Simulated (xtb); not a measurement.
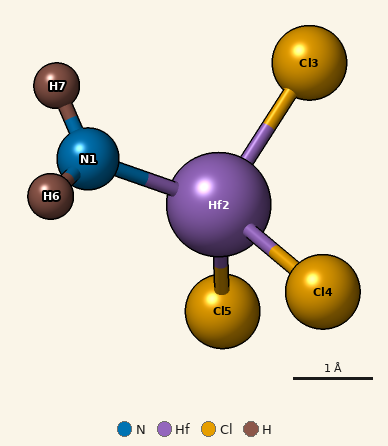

Figure 1. The structure as given in the input (ball-and-stick view, seen at a tilt; atoms are numbered from 1 in the order of the input). Sticks mark near contacts.

**Run report: HfNH₂Cl₃, energy and gradient calculation**

HfNH₂Cl₃, multiplicity 3, computed with GFN0-xTB (xtb 6.7.1).

The geometry is that of the parent species in another charge or spin state. The geometry comes from this level: GFN2-xTB.

Input file (in.coord):
```
$coord angs
    -0.5917900     0.8011900     0.9327900  N
     0.3010900    -0.2687600    -0.4691200  Hf
     1.8536900    -1.6185100     0.4757300  Cl
    -1.1894600    -1.6039300    -1.5262800  Cl
     1.4251400     0.6365800    -2.2111400  Cl
    -1.5539400     1.1353200     0.9139200  H
    -0.2447300     0.9181100     1.8840900  H
$end
```

File .CHRG:
```
0
```

File .UHF:
```
2
```

Run as:
```bash
xtb in.coord --grad --json --gfn 0 > in.out 2> xtb.err
```

Output:
```
* xtb version 6.7.1
   ID    Z sym.   atoms
    1    7 N      1
    2   72 Hf     2
    3   17 Cl     3-5
    4    1 H      6, 7

           -------------------------------------------------
          |                Calculation Setup                |
           -------------------------------------------------

          program call               : xtb in.coord --grad --json --gfn 0
          coordinate file            : in.coord
          omp threads                :                     1

           -------------------------------------------------
          |                 G F N 0 - x T B                 |
           -------------------------------------------------

      * Hamiltonian:
        H0-scaling (s, p, d)           2.000000    2.486800    2.270000
        zeta-weighting                 1.000000
      * Dispersion:
        s8                             2.850000
        a1                             0.800000
        a2                             4.600000
        s9                             0.000000
      * Repulsion:
        kExp                           1.500000
        rExp                           1.000000
      * Coulomb:
        alpha                          0.000000
        third order                    atomic
        anisotropic                    false
      * Polar bond correction:
        rad-shift                      0.053700
        strength                      -0.012900
        en-exp                         3.484700
        en-scale                       0.509700

          ...................................................
          :                      SETUP                      :
          :.................................................:
          :  # basis functions                  48          :
          :  # atomic orbitals                  44          :
          :  # shells                           18          :
          :  # electrons                        32          :
          :  electronic temp.          300.0000000     K    :
          :  accuracy                    1.0000000          :
          :  -> integral cutoff          0.2500000E+02      :
          :  -> integral neglect         0.1000000E-07      :
          ...................................................
  Checking positiv definite overlap ...  done.

         #    Occupation            Energy/Eh            Energy/eV
      -------------------------------------------------------------
         1        2.0000           -1.0007951             -27.2330
       ...           ...                  ...                  ...
        11        1.9982           -0.4504020             -12.2561
        12        1.9975           -0.4500871             -12.2475
        13        1.9801           -0.4481063             -12.1936
        14        1.9682           -0.4476489             -12.1811
        15        1.8910           -0.4463988             -12.1471
        16        1.1651           -0.4428630             -12.0509
        17        0.7655           -0.2814804              -7.6595 (HOMO)
        18        0.2345           -0.2792320              -7.5983 (LUMO)
        19                         -0.2416935              -6.5768
        20                         -0.2393868              -6.5140
        21                         -0.2231808              -6.0731
        22                         -0.1668314              -4.5397
       ...                                ...                  ...
        44                          0.8201563              22.3176
      -------------------------------------------------------------
                  HL-Gap            0.0022484 Eh            0.0612 eV
             Fermi-level            0.0000000 Eh            0.0000 eV

 EHT (total)                   0 d,  0 h,  0 min,  0.005 sec
 EHT setup                      ...        0 min,  0.000 sec (  1.429%)
 Coordination number            ...        0 min,  0.000 sec (  0.490%)
 EEQ model density              ...        0 min,  0.000 sec (  0.784%)
 D4 Dispersion                  ...        0 min,  0.000 sec (  1.625%)
 Integral evaluation            ...        0 min,  0.002 sec ( 33.772%)
 Cholesky factorization         ...        0 min,  0.000 sec (  1.092%)
 Zeroth order Hamiltonian       ...        0 min,  0.000 sec (  9.949%)
 Gradient calculation           ...        0 min,  0.002 sec ( 47.434%)

         :::::::::::::::::::::::::::::::::::::::::::::::::::::
         ::                     SUMMARY                     ::
         :::::::::::::::::::::::::::::::::::::::::::::::::::::
         :: total energy             -18.520594602146 Eh    ::
         :: gradient norm              0.032921023727 Eh/a0 ::
         :: HOMO-LUMO gap              0.061182005635 eV    ::
         ::.................................................::
         :: H0 energy                -18.338636395588 Eh    ::
         :: repulsion energy           0.070207570245 Eh    ::
         :: electrostat energy        -0.249860326905 Eh    ::
         :: -> Gsolv                   0.000000000000 Eh    ::
         ::    -> Gsasa                0.000000000000 Eh    ::
         ::    -> Gshift               0.000000000000 Eh    ::
         :: dispersion energy         -0.002305449898 Eh    ::
         :: short-range corr.          0.000000000000 Eh    ::
         :: add. restraining           0.000000000000 Eh    ::
         :: total charge              -0.000000000000 e     ::
         :::::::::::::::::::::::::::::::::::::::::::::::::::::

           -------------------------------------------------
          |                Property Printout                |
           -------------------------------------------------

    * Orbital Energies and Occupations

         #    Occupation            Energy/Eh            Energy/eV
      -------------------------------------------------------------
         1        2.0000           -1.0007951             -27.2330
       ...           ...                  ...                  ...
         5        2.0000           -0.5616228             -15.2825
         6        2.0000           -0.5025670             -13.6755
         7        2.0000           -0.4692007             -12.7676
         8        2.0000           -0.4559287             -12.4065
         9        2.0000           -0.4551010             -12.3839
        10        2.0000           -0.4546030             -12.3704
        11        1.9982           -0.4504020             -12.2561
        12        1.9975           -0.4500871             -12.2475
        13        1.9801           -0.4481063             -12.1936
        14        1.9682           -0.4476489             -12.1811
        15        1.8910           -0.4463988             -12.1471
        16        1.1651           -0.4428630             -12.0509
        17        0.7655           -0.2814804              -7.6595 (HOMO)
        18        0.2345           -0.2792320              -7.5983 (LUMO)
        19                         -0.2416935              -6.5768
        20                         -0.2393868              -6.5140
        21                         -0.2231808              -6.0731
        22                         -0.1668314              -4.5397
        23                         -0.0989970              -2.6938
        24                         -0.0654134              -1.7800
        25                         -0.0638749              -1.7381
        26                         -0.0638535              -1.7375
        27                         -0.0637687              -1.7352
        28                         -0.0634057              -1.7254
       ...                                ...                  ...
        44                          0.8201563              22.3176
      -------------------------------------------------------------
                  HL-Gap            0.0022484 Eh            0.0612 eV
             Fermi-level            0.0000000 Eh            0.0000 eV

     #   Z          covCN         q      C6AA      α(0)
     1   7 N        2.465    -1.383    75.810    13.030
     2  72 Hf       2.970     1.196   211.816    29.263
     3  17 Cl       0.731    -0.267   105.398    15.691
     4  17 Cl       0.731    -0.267   105.379    15.690
     5  17 Cl       0.731    -0.268   105.423    15.693
     6   1 H        0.874     0.495     0.339     0.911
     7   1 H        0.876     0.494     0.340     0.913

 Mol. C6AA /au·bohr⁶  :       3012.240875
 Mol. C8AA /au·bohr⁸  :     200103.731707
 Mol. α(0) /au        :         91.190052

Wiberg/Mayer (AO) data.
largest (>0.10) Wiberg bond orders for each atom

 ---------------------------------------------------------------------------
     #   Z sym  total        # sym  WBO       # sym  WBO       # sym  WBO
 ---------------------------------------------------------------------------
     1   7 N    2.711 --     7 H    0.939     6 H    0.938     2 Hf   0.583
                             5 Cl   0.126
     2  72 Hf   2.434 --     4 Cl   0.591     5 Cl   0.590     3 Cl   0.589
                             1 N    0.583
     3  17 Cl   0.687 --     2 Hf   0.589
     4  17 Cl   0.724 --     2 Hf   0.591
     5  17 Cl   0.784 --     2 Hf   0.590     1 N    0.126
     6   1 H    0.977 --     1 N    0.938
     7   1 H    0.976 --     1 N    0.939
 ---------------------------------------------------------------------------

Topologies differ in total number of bonds
Writing topology from bond orders to xtbtopo.mol

 dipole moment from electron density (au)
     X       Y       Z
  -1.5623   2.4219   2.2215  total (Debye):    9.249

           -------------------------------------------------
          | TOTAL ENERGY              -18.520594602146 Eh   |
          | GRADIENT NORM               0.032921023727 Eh/α |
          | HOMO-LUMO GAP               0.061182005635 eV   |
           -------------------------------------------------

------------------------------------------------------------------------
------------------------------------------------------------------------
 total:
 *  cpu-time:     0 d,  0 h,  0 min,  0.017 sec
 * ratio c/w:     0.999 speedup
 SCF:
 *  cpu-time:     0 d,  0 h,  0 min,  0.005 sec
 * ratio c/w:     1.000 speedup
```

Key numbers:

- outcome: converged
- electrons treated: 32
- total energy: −18.520595 hartree
- dispersion energy: −0.002305 hartree
- basis functions: 48
- largest force: 0.892 eV/Å
- dipole moment: 9.25 D
- hardware: 1 thread of Intel Xeon @ 2.50GHz (Skylake/Cascade Lake), 176 GiB of memory available, shared host
- peak memory: 0.069 GiB
